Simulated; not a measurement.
System: CoBrF3, space group R-3m (No. 166), 5 atoms in the cell.

```
Co Br F
1.0
     2.92215    1.68710    2.33975
    -2.92215    1.68710    2.33975
     0.00000   -3.37421    2.33975
Co Br F
1 1 3
Direct
  0.50000 0.50000 0.50000
  0.00000 0.00000 0.00000
  0.00000 0.50000 0.50000
  0.50000 0.00000 0.50000
  0.50000 0.50000 0.00000
```

DFT PBE, scalar-relativistic, plane waves, PAW, spin-polarised, 12×12×12 k mesh, 420 eV cutoff, Gaussian smearing of 0.1 eV.

Predict the main features of the band structure. The path is Γ–L–T–P0|P2–Γ–F.

A half-metal: spin-down bands cross the Fermi level, while the spin-up bands leave a gap of 4.94 eV along the path around it. The cell's moment is 5.0 μB, a whole number as a half-metal requires. Bands cross the Fermi level on Γ–L, L–T, P2–Γ and Γ–F, and not on T–P0. At L the nearest levels lie 0.14 eV below and 0.10 eV above the Fermi level.

The structure is an invented one, so it need not be a known or stable phase.

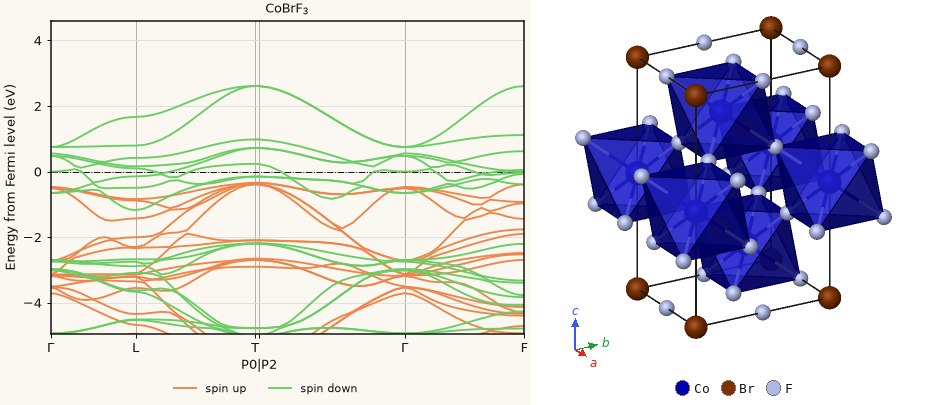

Band structure, beside the structure. Energies are counted from the Fermi level.

Time and hardware: the run behind this (5 atoms in its input, 2 SCF iterations) needed 1.9 min of wall time on one thread of AMD EPYC 7B13 (Zen 3), with a peak memory of 0.95 GiB. The host was shared with other jobs. The program was a development build.
